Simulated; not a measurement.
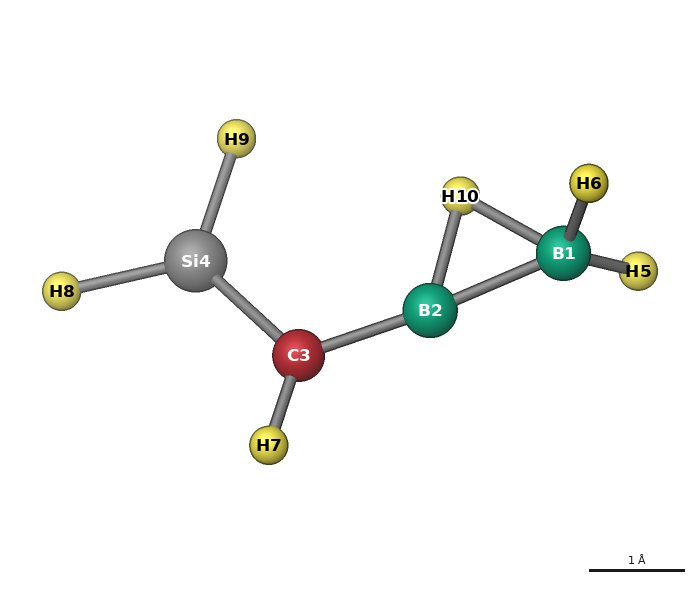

The atoms are numbered. Computed geometry: PBE0-D4/def2-TZVP optimisation. No frequency run is at hand to confirm it as a minimum.

List the bonds and their lengths.

```csv
bond,length (Å)
B1–B2,1.545
B1–H5,1.199
B1–H6,1.199
B1–H10,1.408
B2–C3,1.487
B2–H10,1.370
C3–Si4,1.713
C3–H7,1.086
Si4–H8,1.482
Si4–H9,1.476
```

Time and hardware: the PBE0-D4/def2-TZVP run behind this (10 atoms in its input) took 34 s of wall time on 2 threads of Arm Neoverse V1. The host was shared, and the program was a development build.
